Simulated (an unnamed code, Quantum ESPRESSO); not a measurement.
# 1T-PdS2, 1 layer: the gap on the mesh at a withheld member of a series

Method. Quantum ESPRESSO 7.5, PBE, SG15 norm-conserving. Cell and atoms are relaxed under PBE (GBRV files) and held. Screened hybrids with norm-conserving files, screening 0.106 per bohr, fixed occupations, a 9×9×1 mesh with exchange on 3×3×1 q points. Levels count from the potential in the middle of the vacuum. The series steps the share of short-range exact exchange (0.25 is HSE06, 0 is PBE).

| share of short-range exact exchange | gap on the mesh (eV) |
| --- | --- |
| 0 | 1.232 |
| 0.1 | 1.492 |
| 0.15 | 1.628 |
| 0.25 | 1.911 |
| 0.3 | 2.058 |
| 0.4 | 2.363 |

**Question.** What is the gap on the mesh at 0.2?

**Fit.** The rows at 0.15 and 0.25 give a slope of (1.911 − (1.628))/(0.25 − (0.15)) = 2.83, so a straight line gives 1.770 eV. A parabola through these and the row at 0.1 gives 1.768 eV.

What the calculation gave: 1.768 eV. The line misses by +0.002 and the parabola by 0.000 eV. Both misses are under 5 % of the step from the nearer row.

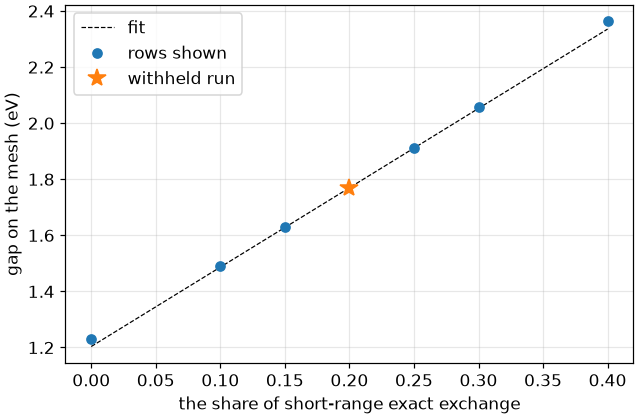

The rows shown, the fit and the withheld run.

Caveats: Gaps are those of the mesh; no spin-orbit coupling; the q mesh was not tested; the geometry stays that of PBE.

Wall times in the study that this comes from, which may hold more runs than are used here (PdS2, 3 atoms), all on 4 MPI ranks of Arm Neoverse V1, shared host:

| program | run | level | k-mesh | cutoff | runs | wall time |
| --- | --- | --- | --- | --- | --- | --- |
| Quantum ESPRESSO's pw.x | SCF | PBE | 9×9×1 | 60 Ry | 1 | 13 s |
| Quantum ESPRESSO's pp.x | post-processing | PBE | – | – | 1 | 0.74 s |
| Quantum ESPRESSO's pw.x | SCF | screened hybrid | 9×9×1 | 60 Ry | 5 | 66 s to 2.1 min each |
| Quantum ESPRESSO's pp.x | post-processing | screened hybrid | – | – | 5 | 0.75 to 0.77 s each |
| Quantum ESPRESSO's pw.x | SCF | HSE06 | 9×9×1 | 60 Ry | 1 | 96 s |
| Quantum ESPRESSO's pp.x | post-processing | HSE06 | – | – | 1 | 0.75 s |

Each time is that of one step. Some steps read the files of earlier runs, which need not all be listed here.
